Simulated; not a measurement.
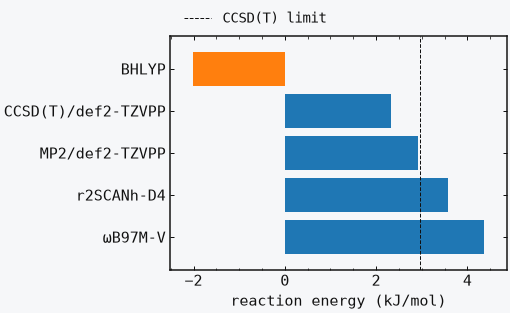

Electronic reaction energy of CH₇BOSi (B[SiH2]OC) + Si₃NH₈Cl ([SiH3]N[SiH2][SiH2]Cl) → CH₇ClOSi₂ (CO[SiH2][SiH2]Cl) + BSi₂NH₈ (B[SiH2]N[SiH3]) (SMILES in brackets) at several levels (functionals in def2-TZVPP unless a basis is named), isolated molecules at PBE0-D4 triple-zeta geometries, minima by their frequencies, no zero-point or thermal terms. The line is frozen-core CCSD(T) at the basis limit (MP2 extrapolated from triple and quadruple zeta, plus CCSD(T) less MP2 in a smaller set). No dispersion term is added to BHLYP. The distance of CCSD(T)/def2-TZVPP and MP2/def2-TZVPP to the limit includes basis error.

> What do zero-point energy and temperature add?

Zero-point change −0.6 kJ/mol; at 298.15 K and 1 bar the CCSD(T) limit plus thermal terms gives an enthalpy of reaction of 3.0 and a free energy of −1.3 kJ/mol (harmonic PBE0-D4 modes, ideal gas).

> Give the values.

| level | kJ/mol | less CCSD(T) limit |
| --- | --- | --- |
| BHLYP | −2.0 | −5.0 |
| CCSD(T)/def2-TZVPP | 2.3 | −0.6 |
| MP2/def2-TZVPP | 2.9 | 0.0 |
| r2SCANh-D4 | 3.6 | 0.6 |
| ωB97M-V | 4.4 | 1.4 |
| CCSD(T) limit | 3.0 | 0.0 |

Note: one conformer of each flexible molecule.
